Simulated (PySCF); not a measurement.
**CBrF3, SMILES `FC(F)(F)Br`: what the electrons do**

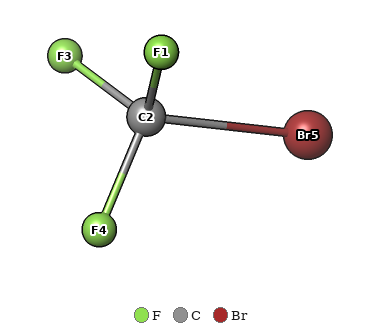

The molecule, with its atoms numbered as below. No frequency check shows the geometry to be a minimum.

Geometry (Å), atoms numbered from 1:

```
F1      -1.2712   -1.2113   -0.2587
C2      -0.8186   -0.0000    0.0000
F3      -1.2712    0.3816    1.1783
F4      -1.2712    0.8297   -0.9197
Br5      1.1210    0.0000    0.0000
```

Part 1: Bonding charge

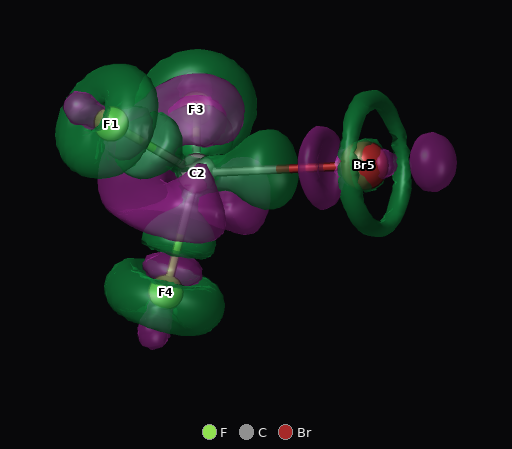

Deformation density (molecule less spherical, spin-averaged free atoms at the same positions), surfaces at ±0.1 e/Å³; green: gain, purple: loss.

Level of theory: CAM-B3LYP/cc-pVTZ (PySCF), at a geometry from GFN2-xTB.

How much density has each bond gained at its critical point, relative to the free atoms?

Answer. C2–Br5: +0.25 e/Å³ at the bond critical point (bond length 1.94 Å, Mayer order 1.0). F1–C2, C2–F3 and C2–F4: +0.22 e/Å³ at the bond critical point (bond length 1.32 Å, Mayer order 1.2). In all, 1.1 electrons gather in the regions of gain relative to the promolecule.

Where do the Hirshfeld charges lie?

Answer. The highest Hirshfeld charge is on C2 (+0.26 e), the lowest on F1, F3 and F4 (−0.08 e).

```
atom  charge (e)
  F1       −0.08
  C2       +0.26
  F3       −0.08
  F4       −0.08
 Br5       −0.03
```

Part 2: Bond critical points

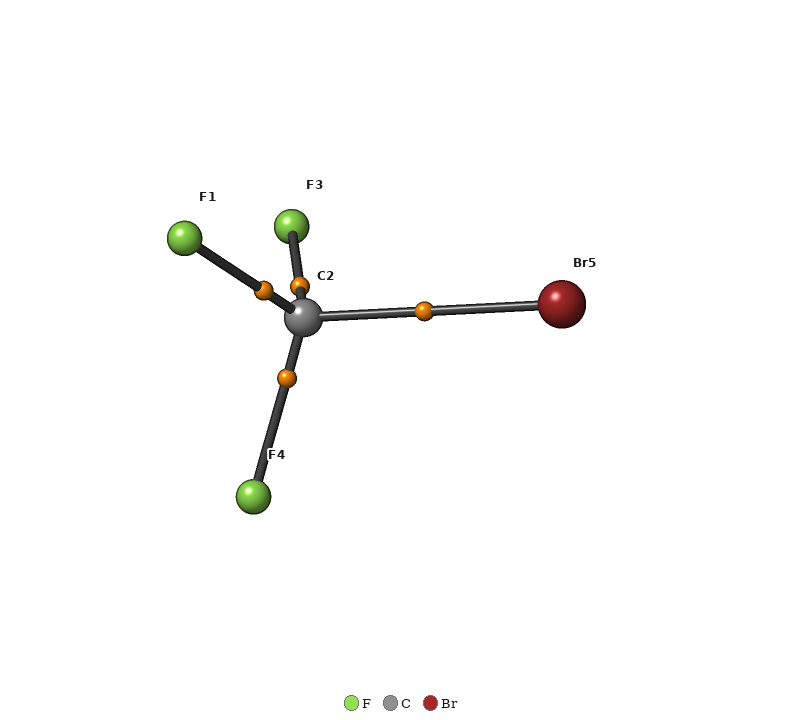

Molecular graph of the electron density (QTAIM): bond paths, bond critical points (orange), ring points (yellow, if any); weak paths are dashed.

How many critical points of each kind are there, and does the count close?

Answer. 5 nuclei, 4 bond, 0 ring and 0 cage critical points: 5 − 4 + 0 − 0 = 1, as the Poincaré–Hopf relation requires.

Give the properties at the bond critical points.

Answer.
```csv
bond,length (Å),ρ (a.u.),∇²ρ (a.u.),ε,H (a.u.)
F1–C2 (3 alike),1.319,0.305,−0.42,0.07,−0.481
C2–Br5,1.940,0.163,−0.15,0.00,−0.091
```

What kind of interaction is F1–C2?

Answer. Shared-shell (covalent): ρ = 0.305, ∇²ρ = −0.42, H = −0.481 a.u.

Part 3: Electrostatic potential

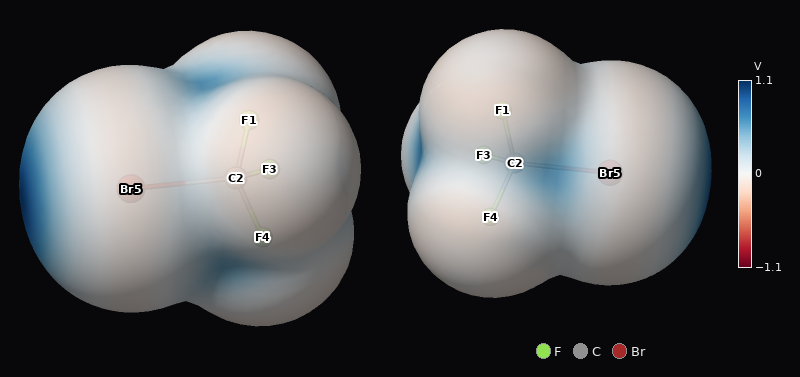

Electrostatic potential on the surface of electron density 0.001 a.u. (back view left, front view right).

Where are the extremes of the potential on the surface?

Answer. Highest: 1.05 V, 2.0 Å from Br5. Further maxima include 0.72 V, over the middle of F1, C2, F3 and F4, about 1.9 Å from them; 0.60 V, near F3 (1.88 Å), F1 (1.92 Å) and C2 (1.99 Å). Lowest: −0.10 V, 1.6 Å from F3, and at like points elsewhere. Further minima include −0.08 V, 2.2 Å from Br5. The surface is sampled at points, so like sites can differ by a few per cent and only the strongest of them is named.

Does Br5 carry a σ-hole?

Answer. Yes: a local maximum of +1.05 V lies on the extension of the C2–Br5 bond.

What volume does the surface enclose, and what is the dipole moment?

Answer. About 86 Å³; the dipole moment is 0.4 D.

Part 4: Localised orbitals

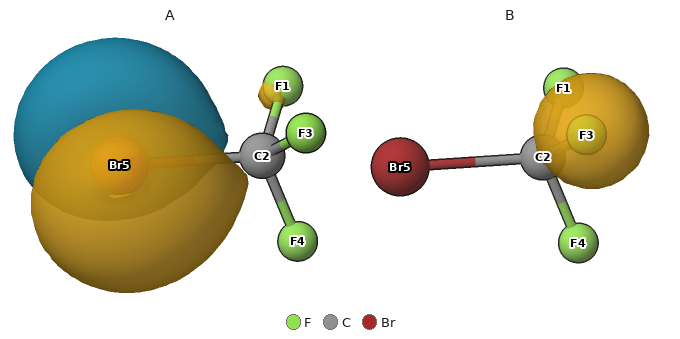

Intrinsic bond orbitals (IBO), occupied; each surface holds about 85 % of the orbital's density. Energies are diagonal elements of the Fock matrix.

Level of theory: PBE/def2-TZVP (PySCF), at a geometry from GFN2-xTB.

Name the orbitals, with their atomic make-up and energies.

Answer. By panel:
- A: lone pair on Br5 (p-type) (Br5 98 %; −8.0 eV)
- B: lone pair on F3 (sp0.4-type) (F3 100 %; −22.8 eV)

Part 5: Stretching a bond

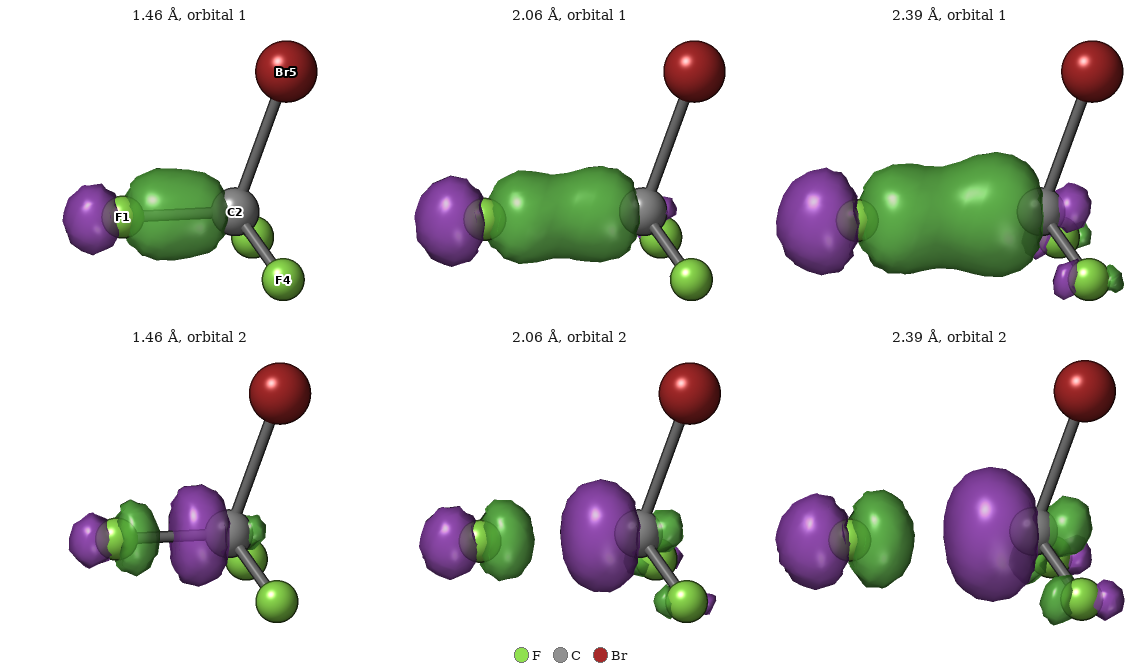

Rigid stretch of the F1–C2 bond. The two CASSCF(2,2) natural orbitals nearest half filling (orbital 1 the more occupied).

PySCF calculation, def2-SVP basis, gas phase; geometry: GFN2-xTB.

How do the occupations change along the stretch?

Answer. 1.46 Å: 1.97 and 0.03; 2.06 Å: 1.77 and 0.23; 2.39 Å: 1.54 and 0.46. At the longest distance computed (3.72 Å) they are 1.00 and 1.00, and the effective number of unpaired electrons is 2.0.

Where does the UHF solution part from RHF?

Answer. Between 1.60 Å (⟨S²⟩ = 0, the two coincide) and 1.80 Å (⟨S²⟩ = 0.17); at 3.72 Å ⟨S²⟩ is 1.01 and UHF lies 6.1 eV below RHF.

How much energy does the stretch cost?

Answer. By CASSCF, 4.5 eV from the lowest point of the scan (1.33 Å) to 3.72 Å; RHF gives 9.7 eV from its own lowest point. The fragments aren't relaxed and dynamic correlation is missing, so this isn't a bond dissociation energy.

Timing: 3 timed runs behind this (inputs of 5 atoms) took 29 s to 10 min of wall time each, on one thread of Arm Neoverse N1. The hosts were shared, so the times are rough.
